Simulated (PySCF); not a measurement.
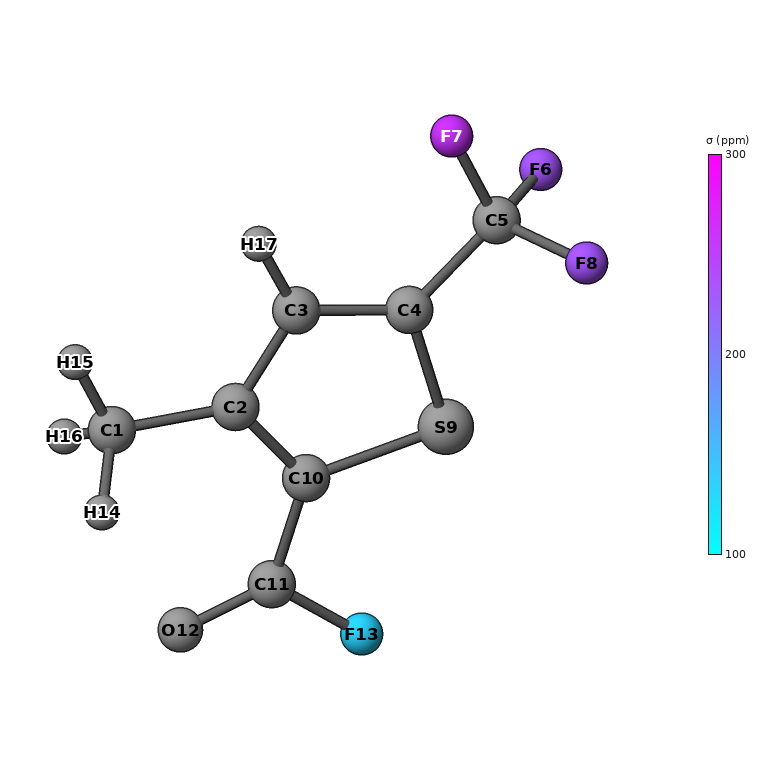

Atoms are coloured by their isotropic NMR shieldings (F only, the others grey). The geometry was computed by an optimisation with GFN2-xTB. No frequency run is at hand to confirm it as a minimum. Properties computed with GIAO PBE0/pcSseg-1 NMR shielding, non-relativistic, gas phase (PySCF 2.14.0).

List the isotropic NMR shieldings of the F atoms.

```json
{"atom": "F6", "σ (ppm)": "231.8"}
{"atom": "F7", "σ (ppm)": "259.3"}
{"atom": "F8", "σ (ppm)": "231.6"}
{"atom": "F13", "σ (ppm)": "134.2"}
```

Time and hardware: the PBE0/pcSseg-1 NMR shielding run behind this (17 atoms in its input) took 2.7 min of wall time on one thread (processor not recorded).
